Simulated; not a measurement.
# Electrostatic potential of six layers of 1T-PtSe₂

Six layers of 1T-PtSe₂ between vacuum on both sides (PBE-D3(BJ), 12 × 12 k-points in the plane). The curve is the electrostatic potential energy of an electron, averaged over planes parallel to the surface; zero is the Fermi level.

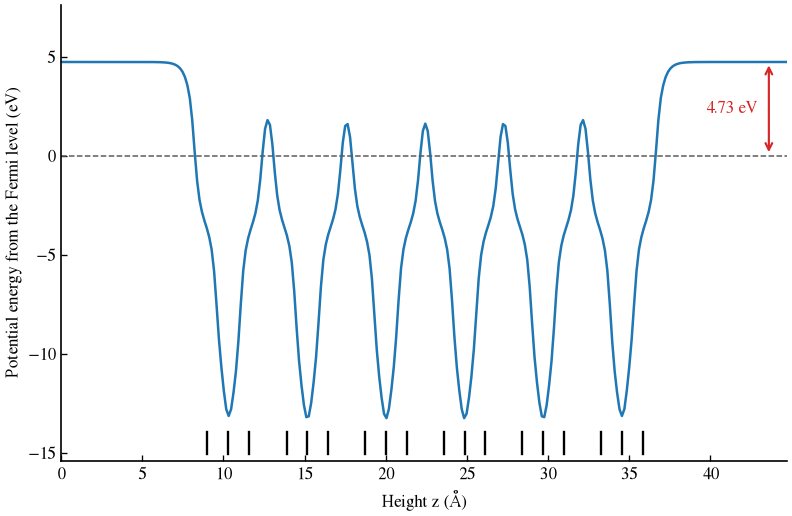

Away from the layers the potential is flat, and its height above the Fermi level is the work function: 4.73 eV on both faces. The ticks at the foot mark the 18 atomic layers, 26.9 Å from the first to the last. Near the atoms the curve depends on how their cores are smoothed; only its flat parts count here.

Unless a measurement is named, the values are calculated.

Cost of the run (SCF, bands and DOS, PBE-D3(BJ), PtSe2, 18 atoms, k-mesh 12×12×1, cutoff 420 eV): 7 min of wall time on 4 threads of Arm Neoverse N1, shared host.
